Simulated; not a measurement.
## CoAg in the L11 ordering: lattice stability ahead of a resistivity run

The plan: relax CoAg in the L11 ordering, check its phonons, and, if the lattice is stable, compute its Eliashberg function and ρ(T).

Main program and level: unnamed code; DFT PBE, scalar-relativistic, plane waves, PAW.

The structure was built from a prototype and need not be the compound's stable phase.

## Step 1: The starting structure

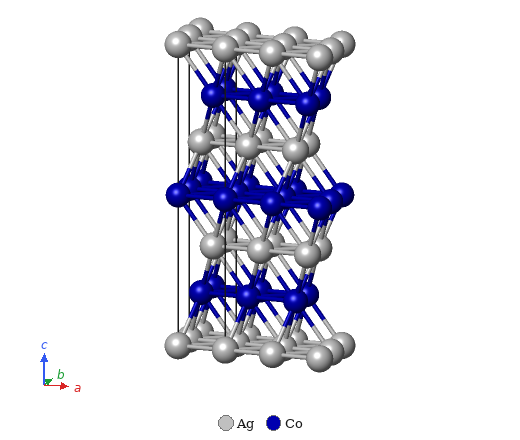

The cell as given, slightly off an axis (silver light grey, cobalt blue). 3×2×1 cells are drawn. This picture shows the conventional cell, with its axes. Some periodic images of atoms are drawn too.

## Step 2: Relaxing cell and atoms

The structure is brought to rest under this functional.

The input, input.yaml:

```yaml
crystal:
  lattice:
    - [3.83544, 1.91772, 1.91772]
    - [1.91772, 3.83544, 1.91772]
    - [1.91772, 1.91772, 3.83544]
  atoms:
    - { symbol: Ag, position: [0.0, 0.0, 0.0] }
    - { symbol: Co, position: [0.5, 0.5, 0.5], spin: 2.01 }
kpoints:
  mp_grid: { grid: [12, 12, 12] }
hamiltonian:
  xc: pbe
scf:
  occupations: { method: gaussian, width: 0.1 }
output:
  forces: true
  stress: true
  eigenvalues: true
  populations: true
  write_density: true
  write_potential: true
  elf: true
  volumetric_format: npy
magnetization:
  spin_polarized: true
relax:
  adjacent_minimum: "off"
  f_tol: 0.005
  max_steps: 80
  cell: { stress_tol: 0.05 }
```

Started as:

```sh
$ dft run input.yaml --threads 4 --pin off --max-ram 8192MiB --backend cpu --events-out ev --progress --plain --runs-dir out
```

Numbers of over 12 decimals in the logs are rounded to 6 here.

Log:

```text
basis.fft_grid_basis auto: the FFT boxes are laid along the combinations [[1, -1, 0], [0, 1, 0], [0, -1, 1]] of the cell's own vectors, 2.712, 4.697 and 2.712 Å long. The dense box has 20×32×20 points. Along the cell's own vectors, as sized, it would have 32×32×32, 2.56 times as many. Of the 12 symmetry operations that the crystal satisfies within crystal.symmetry.tolerance (time reversal apart; of a slab, those that [...]
Engine: dft, x86_64-unknown-linux-gnu
Pseudopotentials: kind: paw
Pseudopotential: Ag, paw, valence charge 19, recommended cutoff 420 eV (normal), Ag.paw
Pseudopotential: Co, paw, valence charge 17, recommended cutoff 420 eV (normal), Co.paw
Functional definition: PBE
  parameter kappa = 0.804
  parameter beta = 0.066725
  exchange = pbe_x(kappa = kappa, mu = beta*pi^2/3)
  correlation = pbe_c(beta = beta)
Crystal: 2 atoms, lattice volume = 28.211 Å³
Basis set: ecut = 420 eV, 555 PW (Γ), FFT grids on a1−a2, a2, −a2+a3, exchange–correlation on 40×64×40 points (8 copies of the dense FFT grid, shifted against one another)
Bands: 24, of which v1, the nominal top of the filled ones, is band 18 counted from 1 (17 counted from 0)
Symmetry: 12 space group operations
Space group: R-3m (ITA 166), of the structure as read, at distance tolerance 3.0e-5 Å
Magnetic group: BNS 166.97 (UNI 1327), of the structure as read, at distance tolerance 3.0e-5 Å
k-points: 189 of 1728
Non-local potential: Ag, projectors of the file, l = 0: 3, l = 1: 2, l = 2: 2, l = 3: 1
Non-local potential: Co, projectors of the file, l = 0: 3, l = 1: 2, l = 2: 3, l = 3: 1
PAW form: soft (Blöchl's): semilocal exchange-correlation on the pseudo side does not see the compensation charge
PAW one-centre angular grid: Ag, 590 points (default); XC on 64 Gauss nodes
PAW one-centre angular grid: Co, 590 points (default); XC on 64 Gauss nodes
Initial density: superposition of atomic densities (chi_scale 0.1, normalization cell)
Starting moments: Σ|m| = 2.01 μB on 1 of 2 sites
Initial wavefunctions: pseudopotential atomic-orbital guess
Functional: x = pbe(κ = 0.804, μ = 0.219515), c = pbe(β = 0.066725)
SCF iter   1: F=—  HF=-12715.703283 eV  |F-HF|=—  |Δ(HF+E_count)|=         —  Δρ=5.92e-2 (↑5.12e-2 ↓5.92e-2)  dr2=5.29e0  dr2_m=3.52e-2  M=1.806 μB ∫|m|=1.962 μB  β_m=0.30  ethr=3.10e-3  ⟨swp⟩=5.1  Hψ=33884  notcnv=0
Mixer restart at iter 1: flushing history
preconditioner: auto → Kerker (q_TF=auto, 2.841 Å⁻¹)  [metal: Δε(μ)=0.003 eV  Ē_g=10.482 eV  σ=0.100 eV  W_gap=0.01  n_scr=16 (ndim 8)  ℏωp=31.3 eV  f_vac=0.000  D(μ)=2.51/eV (n_scr^D=28)]
spin=Collinear: Kerker preconditioning applied to the charge; magnetization (m = ρ↑ − ρ↓) channel mixes plain (no charge-response kernel on spin).
SCF iter   2: F=—  HF=-12715.661925 eV  |F-HF|=—  |Δ(HF+E_count)|=   4.14e-2  Δρ=3.17e-2 (↑2.63e-2 ↓3.17e-2)  dr2=1.90e0  dr2_m=1.64e-2  M=1.762 μB ∫|m|=1.953 μB  β_m=0.46  ethr=3.10e-3  ⟨swp⟩=2.4  Hψ=15987  notcnv=0  defer=362
SCF iter   3: F=—  HF=-12715.839011 eV  |F-HF|=—  |Δ(HF+E_count)|=   1.77e-1  Δρ=1.56e-2 (↑1.02e-2 ↓1.56e-2)  dr2=4.43e-1  dr2_m=5.77e-3  M=1.670 μB ∫|m|=1.916 μB  β_m=0.73  ethr=3.10e-3  ⟨swp⟩=2.2  Hψ=13980  notcnv=0  defer=369
SCF iter   4: F=—  HF=-12715.754328 eV  |F-HF|=—  |Δ(HF+E_count)|=   8.47e-2  Δρ=2.42e-2 (↑2.42e-2 ↓2.18e-2)  dr2=2.96e-1  dr2_m=1.38e-3  M=1.616 μB ∫|m|=1.881 μB  β_m=0.60  ethr=1.23e-3  ⟨swp⟩=3.0  Hψ=16527  notcnv=0  defer=373
SCF iter   5: F=—  HF=-12715.790705 eV  |F-HF|=—  |Δ(HF+E_count)|=         —  Δρ=4.98e-3 (↑3.40e-3 ↓4.98e-3)  dr2=1.21e-2  dr2_m=7.96e-4  M=1.629 μB ∫|m|=1.896 μB  β_m=0.60  ethr=8.22e-4  ⟨swp⟩=2.0  Hψ=15592  notcnv=0  defer=385
Mixer restart at iter 5: flushing history
SCF iter   6: F=—  HF=-12715.805262 eV  |F-HF|=—  |Δ(HF+E_count)|=   1.46e-2  Δρ=6.58e-3 (↑2.64e-3 ↓6.58e-3)  dr2=1.32e-2  dr2_m=1.40e-3  M=1.650 μB ∫|m|=1.913 μB  β_m=0.60  ethr=3.36e-5  ⟨swp⟩=2.6  Hψ=15261  notcnv=0  defer=385
SCF iter   7: F=—  HF=-12715.813515 eV  |F-HF|=—  |Δ(HF+E_count)|=   8.25e-3  Δρ=3.13e-3 (↑1.29e-3 ↓3.13e-3)  dr2=1.95e-3  dr2_m=9.23e-4  M=1.657 μB ∫|m|=1.918 μB  β_m=0.80  ethr=3.36e-5  ⟨swp⟩=2.0  Hψ=12624  notcnv=0  defer=386
SCF iter   8: F=—  HF=-12715.815594 eV  |F-HF|=—  |Δ(HF+E_count)|=   2.08e-3  Δρ=2.65e-3 (↑1.44e-3 ↓2.65e-3)  dr2=3.90e-3  dr2_m=1.07e-4  M=1.669 μB ∫|m|=1.928 μB  β_m=0.76  ethr=5.43e-6  ⟨swp⟩=2.1  Hψ=13815  notcnv=0  defer=386
SCF iter   9: F=—  HF=-12715.815035 eV  |F-HF|=—  |Δ(HF+E_count)|=   5.59e-4  Δρ=8.79e-4 (↑4.92e-4 ↓8.79e-4)  dr2=2.13e-4  dr2_m=1.44e-5  M=1.664 μB ∫|m|=1.923 μB  β_m=0.88  ethr=5.43e-6  ⟨swp⟩=2.2  Hψ=12780  notcnv=0  defer=386
SCF iter  10: F=—  HF=-12715.815059 eV  |F-HF|=—  |Δ(HF+E_count)|=   2.42e-5  Δρ=2.03e-4 (↑1.42e-4 ↓2.03e-4)  dr2=1.02e-5  dr2_m=2.55e-6  M=1.664 μB ∫|m|=1.923 μB  β_m=0.94  ethr=5.91e-7  ⟨swp⟩=2.4  Hψ=15474  notcnv=0  defer=385
SCF iter  11: F=—  HF=-12715.815062 eV  |F-HF|=—  |Δ(HF+E_count)|=   2.83e-6  Δρ=6.17e-5 (↑1.90e-5 ↓6.17e-5)  dr2=6.09e-7  dr2_m=1.76e-7  M=1.664 μB ∫|m|=1.923 μB  β_m=0.97  ethr=2.84e-8  ⟨swp⟩=2.2  Hψ=15322  notcnv=0  defer=385
SCF iter  12: F=—  HF=-12715.815062 eV  |F-HF|=—  |Δ(HF+E_count)|=   2.32e-7  Δρ=2.59e-5 (↑6.02e-6 ↓2.59e-5)  dr2=1.48e-7  dr2_m=3.27e-8  M=1.664 μB ∫|m|=1.923 μB  β_m=0.98  ethr=1.69e-9  ⟨swp⟩=2.2  Hψ=15780  notcnv=0  defer=385
SCF iter  13: F=—  HF=-12715.815062 eV  |F-HF|=—  |Δ(HF+E_count)|=   2.14e-8  Δρ=5.84e-6 (↑1.52e-6 ↓5.84e-6)  dr2=8.83e-9  dr2_m=1.66e-9  M=1.664 μB ∫|m|=1.923 μB  β_m=0.99  ethr=4.12e-10  ⟨swp⟩=2.2  Hψ=12283  notcnv=0  defer=385
iter 14 did not close the SCF: its close was put off until two iterations running show no level that it waits for move by more than its bar (scf_convergence_deferred on its scf_iter line)
SCF iter  14: F=-12715.815062 eV  HF=-12715.815062 eV  |F-HF|=5.24e-10  |Δ(HF+E_count)|=   2.61e-9  Δρ=1.15e-6 (↑7.24e-7 ↓1.15e-6)  dr2=7.18e-10  dr2_m=2.22e-11  M=1.664 μB ∫|m|=1.923 μB  β_m=1.00  ethr=2.45e-11  ⟨swp⟩=9.2  Hψ=51375  notcnv=0
iter 15 did not close the SCF: its close was put off until two iterations running show no level that it waits for move by more than its bar (scf_convergence_deferred on its scf_iter line)
SCF iter  15: F=-12715.815062 eV  HF=-12715.815062 eV  |F-HF|=1.09e-11  |Δ(HF+E_count)|=  2.36e-11  Δρ=1.57e-7 (↑8.92e-8 ↓1.57e-7)  dr2=1.48e-11  dr2_m=1.25e-12  M=1.664 μB ∫|m|=1.923 μB  β_m=1.00  ethr=1.99e-12  ⟨swp⟩=4.2  Hψ=38938  notcnv=0
[...]
SCF iter   9: F=-12715.834624 eV  HF=-12715.834624 eV  |F-HF|=1.17e-9  |Δ(HF+E_count)|=   3.29e-8  Δρ=2.49e-6 (↑6.73e-7 ↓2.49e-6)  dr2=1.76e-9  dr2_m=3.09e-10  M=1.716 μB ∫|m|=1.976 μB  ethr=6.09e-11  ⟨swp⟩=5.0  Hψ=50082  notcnv=0
SCF 3 converged in 9 iterations: F = -12715.834624 eV  dr2 = 1.76e-9
relax step   3: F+E_penalty+E_count = -12715.83462410 eV  Δ(F+E_penalty+E_count) = -2.197e-3 eV  max|allowed force component| = 1.010e-28 eV/Å  Δτ_max = 0.0000 Å  P = -0.200 GPa  Ω = 29.158 Å³  energy of the carried Pulay correction = -6.302e-4 eV  (9 SCF iters, dr2 threshold 2.00e-7 eV, accepted)
[...]
relax step   4: F+E_penalty+E_count = -12715.83490874 eV  Δ(F+E_penalty+E_count) = -2.846e-4 eV  max|allowed force component| = 1.430e-28 eV/Å  Δτ_max = 0.0000 Å  P = -0.004 GPa  Ω = 29.138 Å³  energy of the carried Pulay correction = -6.143e-4 eV  (7 SCF iters, dr2 threshold 2.00e-7 eV, accepted)
Basis set: ecut = 420 eV, 561 PW (Γ), FFT grids on a1−a2, a2, −a2+a3, exchange–correlation on 40×72×40 points (8 copies of the dense FFT grid, shifted against one another)
Initial wavefunctions: pseudopotential atomic-orbital guess (no wavefunctions were taken with the density)
iter 1 solved again at ethr=3.73e-8 eV; its pass at ethr=3.10e-3 eV (dr2=1.34e-5 eV) is discarded
SCF iter   1: F=—  HF=-12715.835198 eV  |F-HF|=—  |Δ(HF+E_count)|=         —  Δρ=3.66e-4 (↑3.66e-4 ↓3.32e-4)  dr2=9.85e-6  dr2_m=3.38e-6  M=1.719 μB ∫|m|=1.978 μB  β_m=0.65  ethr=3.73e-8  ⟨swp⟩=3.0  Hψ=59523  notcnv=0
preconditioner: auto → none  [metal: Δε(μ)=0.004 eV  Ē_g=11.090 eV  σ=0.100 eV  W_gap=0.02  n_scr=2 (ndim 8)  ℏωp=30.8 eV  f_vac=0.000  D(μ)=2.04/eV (n_scr^D=28)]
SCF iter   2: F=—  HF=-12715.835597 eV  |F-HF|=—  |Δ(HF+E_count)|=   3.99e-4  Δρ=1.43e-4 (↑1.43e-4 ↓1.10e-4)  dr2=4.32e-6  dr2_m=4.24e-7  M=1.719 μB ∫|m|=1.978 μB  β_m=0.49  ethr=2.74e-8  ⟨swp⟩=2.0  Hψ=15572  notcnv=0
SCF iter   3: F=—  HF=-12715.835634 eV  |F-HF|=—  |Δ(HF+E_count)|=   3.68e-5  Δρ=1.01e-4 (↑1.01e-4 ↓8.75e-5)  dr2=3.41e-6  dr2_m=1.56e-7  M=1.719 μB ∫|m|=1.978 μB  β_m=0.42  ethr=1.20e-8  ⟨swp⟩=2.0  Hψ=15940  notcnv=0
SCF iter   4: F=—  HF=-12715.835652 eV  |F-HF|=—  |Δ(HF+E_count)|=   1.82e-5  Δρ=2.26e-5 (↑1.75e-5 ↓2.26e-5)  dr2=1.01e-7  dr2_m=4.02e-8  M=1.719 μB ∫|m|=1.978 μB  β_m=0.56  ethr=9.49e-9  ⟨swp⟩=2.1  Hψ=11101  notcnv=0
SCF iter   5: F=—  HF=-12715.835653 eV  |F-HF|=—  |Δ(HF+E_count)|=   1.07e-6  Δρ=1.58e-5 (↑7.38e-6 ↓1.58e-5)  dr2=4.38e-8  dr2_m=2.07e-8  M=1.719 μB ∫|m|=1.978 μB  β_m=0.64  ethr=2.80e-10  ⟨swp⟩=2.0  Hψ=12281  notcnv=0
SCF iter   6: F=—  HF=-12715.835653 eV  |F-HF|=—  |Δ(HF+E_count)|=   2.51e-7  Δρ=8.34e-6 (↑8.34e-6 ↓6.02e-6)  dr2=1.33e-8  dr2_m=1.19e-8  M=1.719 μB ∫|m|=1.978 μB  β_m=0.71  ethr=1.22e-10  ⟨swp⟩=2.0  Hψ=15994  notcnv=0
SCF iter   7: F=—  HF=-12715.835653 eV  |F-HF|=—  |Δ(HF+E_count)|=   1.80e-8  Δρ=2.35e-6 (↑1.18e-6 ↓2.35e-6)  dr2=1.26e-9  dr2_m=5.67e-10  M=1.719 μB ∫|m|=1.978 μB  β_m=0.71  ethr=3.68e-11  ⟨swp⟩=2.0  Hψ=12126  notcnv=0
SCF iter   8: F=—  HF=-12715.835656 eV  |F-HF|=—  |Δ(HF+E_count)|=   2.55e-6  Δρ=6.85e-7 (↑2.76e-7 ↓6.85e-7)  dr2=4.17e-11  dr2_m=3.87e-11  M=1.719 μB ∫|m|=1.978 μB  β_m=0.86  ethr=3.49e-12  ⟨swp⟩=2.0  Hψ=15472  notcnv=0
SCF iter   9: F=—  HF=-12715.835656 eV  |F-HF|=—  |Δ(HF+E_count)|=  1.66e-10  Δρ=2.95e-7 (↑8.16e-8 ↓2.95e-7)  dr2=2.52e-11  dr2_m=5.15e-12  M=1.719 μB ∫|m|=1.978 μB  β_m=0.93  ethr=1.00e-12  ⟨swp⟩=1.0  Hψ=9072  notcnv=0
SCF iter  10: F=—  HF=-12715.835656 eV  |F-HF|=—  |Δ(HF+E_count)|=  3.64e-11  Δρ=4.09e-8 (↑1.41e-8 ↓4.09e-8)  dr2=3.22e-13  dr2_m=1.25e-13  M=1.719 μB ∫|m|=1.978 μB  β_m=0.96  ethr=1.00e-12  ⟨swp⟩=1.5  Hψ=9348  notcnv=0
SCF iter  11: F=-12715.835656 eV  HF=-12715.835656 eV  |F-HF|=1.82e-12  |Δ(HF+E_count)|=    0.00e0  Δρ=2.26e-8 (↑2.99e-9 ↓2.26e-8)  dr2=1.19e-13  dr2_m=3.38e-14  M=1.719 μB ∫|m|=1.978 μB  ethr=1.00e-12  ⟨swp⟩=3.3  Hψ=31967  notcnv=0
SCF 5 converged in 11 iterations: F = -12715.835656 eV  dr2 = 1.19e-13
relax step   5: F+E_penalty+E_count = -12715.83565583 eV  Δ(F+E_penalty+E_count) = -7.471e-4 eV  max|allowed force component| = 2.356e-28 eV/Å  Δτ_max = 0.0000 Å  P = +0.029 GPa  Ω = 29.138 Å³  stress off target by 4.69e-2 GPa  SCF on the basis re-selected at this cell (its energy is not comparable with the rows above)  (11 SCF iters)
basis re-selected at this cell: Δ(F+E_penalty+E_count) = -7.471e-4 eV, ΔP = +0.033 GPa vs the last step (what re-selecting the basis moved, of the pressure what is left beyond the Pulay correction that the steps carried, after the strain that the cell walked since its last selection, with what the two solves' SCF thresholds leave and, on support functions, any second-order correction that the steps lacked; it is no measure of the basis error at this ecutwfc). The dense FFT grid was sized anew with the basis: this SCF ran on 20×36×20 points, the steps before it on 20×32×20, so part of this shift can come from that change (see relax.cell in the input reference). [rest of the remark cut]
SCF converged after 11 iterations
Magnetization: 1.7190 μB (18.8595 up, 17.1405 down)
Absolute magnetization: 1.9795 μB (∫|ρ↑−ρ↓|, with the PAW one-centre terms)
Spin contamination: 0.0756 ħ² per cell (⟨S²⟩ above its minimum at these occupations)
Per-site moments (μB) at R_I (Å): [(-0.00927187, 1.117274), (1.825653, 1.117274)]
Free energy (F): -12715.835656 eV
Harris-Foulkes:  -12715.835656 eV  (|F-HF|=1.82e-12)
Internal energy: -12715.825458 eV  (E = F + TS)
E sigma→0 (E₀):  -12715.830557 eV
Entropy (-TS):   -0.010198 eV (-5.099 meV/atom)
Fermi energy:    17.092261 eV
--- Per-component energies (eV) ---
  E_band       = -511.831331
  E_kinetic    = 976.613120
  E_local      = -5208.269378  (includes V_loc(G=0)·N_el)
  E_nonlocal   = 537.925955
  E_hartree    = 2260.907084
  E_xc         = -342.368167
  E_vxc        = -438.074551  (∫ρ·V_xc dr)
  E_paw        = -5418.375609  (= ΣΔE_a)
  E_vpaw       = -901.841046  (= ΣTr[D̂ρ^β])
  E_aug_tail   = 0.000379  (compensation charges beyond the density's cutoff)
  E_ewald      = -5522.258843
  E_smearing   = -0.010198  (= −TS)
  E_closure    = -0.000000  (closes the sum)
  Σ components = -12715.835656   (vs F -12715.835656, Δ=0.00e0)
--- Forces (eV/Å), atoms counted from 1 ---
  atom   1  Ag    -0.00000000    -0.00000000     0.00000000
  atom   2  Co     0.00000000     0.00000000     0.00000000
  max |Σ_I F_I| component: 3.37e-28 eV/Å
--- Stress (GPa, compression-positive) ---
        0.029319       0.008778       0.008778
        0.008778       0.029319       0.008778
        0.008778       0.008778       0.029319
  P = ⅓ Tr σ = 0.0293 GPa (0.293 kbar)
--- Band table (eV; the first three rows and the last of 378) ---
  k-point 0 ↑: bands = [... 14 lower, 14.0830, 14.9659, 14.9659, 15.4338, 15.4338, 16.3413, 20.9347, 34.0229, ... 2 higher]
  k-point 1 ↑: bands = [... 14 lower, 14.1477, 14.9014, 15.0291, 15.0301, 15.4109, 17.0894, 21.0266, 33.7766, ... 2 higher]
  k-point 2 ↑: bands = [... 14 lower, 14.2734, 14.6164, 14.8280, 15.2011, 15.3572, 18.2815, 21.3949, 31.2067, ... 2 higher]
  k-point 188 ↓: bands = [... 14 lower, 13.5754, 15.5612, 16.4954, 16.4954, 17.5723, 17.5723, 28.0061, 28.9777, ... 2 higher]
--- Relaxed structure (4 steps of the walk, 4 accepted, 1 SCFs on fresh bases) ---
  F+E_penalty+E_count = -12715.83565583 eV   max|allowed force component| = 2.356e-28 eV/Å   (the final SCF, on the basis selected at the relaxed cell)
  cell:  # Å, volume = 29.1380 Å³
    - [3.924690, 2.009460, 2.009460]
    - [2.009460, 3.924690, 2.009460]
    - [2.009460, 2.009460, 3.924690]
  atoms:
    - { symbol: Ag, position: [0, 0, 0] }
    - { symbol: Co, position: [0.500000, 0.500000, 0.5] }
--- Löwdin populations: 2 sites ---
  site symbol       q [e]    m [muB]
     0     Ag     18.8089     0.0120
     1     Co     16.8012     1.7990
  spilling = 0.010830 (of n_electrons = 36.000000)
```

Wall time 19 s (4 threads of AMD EPYC 9R14 (Zen 4), shared host); peak memory 0.58 GiB.

Step by step:

| step | energy less that of the first step (eV) | largest force component (eV/Å) | pressure (GPa) | volume (Å³) |
| --- | --- | --- | --- | --- |
| 1 | 0.0000 | 0.0000 | 3.95 | 28.21 |
| 2 | -0.0174 | 0.0000 | 0.03 | 29.06 |
| 3 | -0.0196 | 0.0000 | -0.20 | 29.16 |
| 4 | -0.0198 | 0.0000 | 0.00 | 29.14 |
| 5* | -0.0206 | 0.0000 | 0.03 | 29.14 |

Relaxation steps marked * repeat the geometry before them on a plane-wave basis chosen anew for their cell, so energy and pressure can jump there.

The run keeps the 12 symmetry operations that it works with, so distortions that break them were not tested.

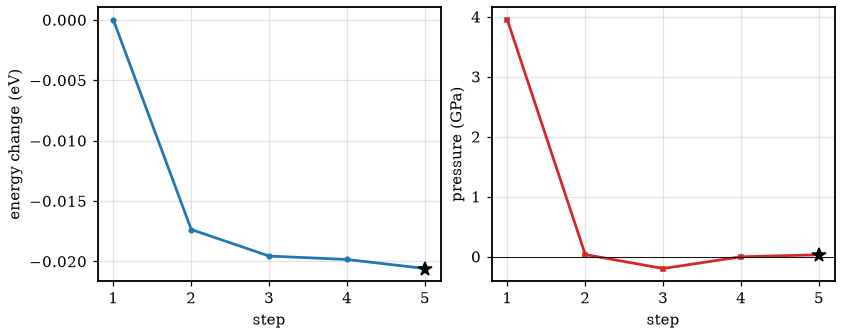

Energy and pressure along the relaxation. Stars mark steps on a basis chosen anew.

| conventional cell, symmetrised | before | after | change |
| --- | --- | --- | --- |
| a (Å) | 2.712 | 2.709 | -0.1 % |
| b (Å) | 2.712 | 2.709 | -0.1 % |
| c (Å) | 13.286 | 13.759 | +3.6 % |
| volume (Å³/atom) | 14.11 | 14.57 | +3.3 % |

The relaxed structure:

```cif
data_structure
_symmetry_space_group_name_H-M 'P 1'
_symmetry_Int_Tables_number 1
_cell_length_a 4.8455
_cell_length_b 4.8455
_cell_length_c 4.8455
_cell_angle_alpha 32.459
_cell_angle_beta 32.459
_cell_angle_gamma 32.459
_cell_volume 29.14
loop_
_atom_site_label
_atom_site_type_symbol
_atom_site_fract_x
_atom_site_fract_y
_atom_site_fract_z
_atom_site_occupancy
Ag1 Ag 0.00000 0.00000 0.00000 1
Co2 Co 0.50000 0.50000 0.50000 1
```

Numbers from this step:

```
magnetization          : 1.719 μB
absolute magnetization : 1.979 μB
site moments           : -0.009272, 1.826 μB
pressure               : 0.02932 GPa
volume per atom        : 14.57 Å³
metallic on mesh       : yes
gap on the k-mesh      : 0 eV
```

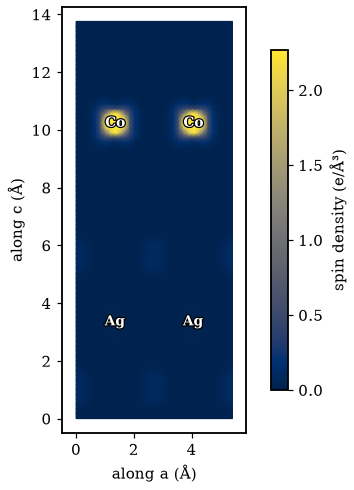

Spin density in the ac plane of the conventional cell at fractional y = 0.000, with atoms of Ag and Co within 0.2 Å of it. The map starts off the cell's origin, so that atoms lie inside it.

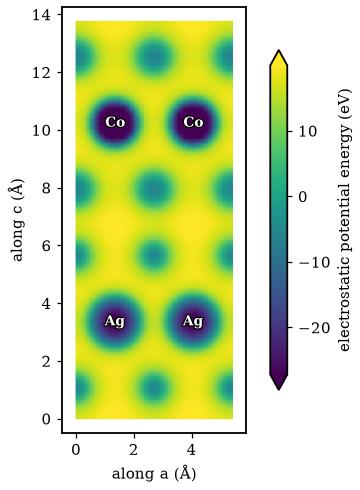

Electrostatic potential energy in the ac plane of the conventional cell at fractional y = 0.000, with atoms of Ag and Co within 0.2 Å of it. With pseudopotentials it is smooth inside the atoms' cores, unlike the true potential. The map starts off the cell's origin, so that atoms lie inside it.

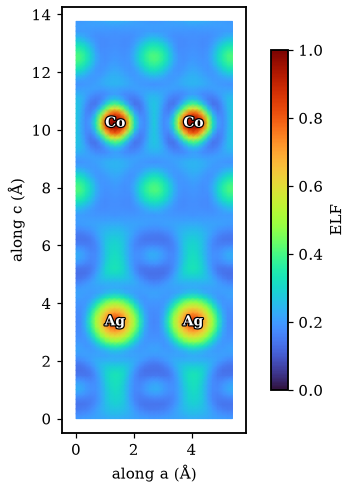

ELF in the ac plane of the conventional cell at fractional y = 0.000, with atoms of Ag and Co within 0.2 Å of it. It is the smooth field of the valence electrons, not physical close to the nuclei. The map starts off the cell's origin, so that atoms lie inside it.

The largest force is now zero by symmetry and the largest stress component 0.029 GPa.

(Continued in part 2 of 3.)

[Logs are printed without paths, hosts, clocks, repeated set-up lines and the standing remarks that a program may print on its own settings, such as how far it seeks lower states.]

[Hosts, paths, dates, database ids (printed as entryN), source tags and the programs' standing remarks are cut or masked in the printed files.]
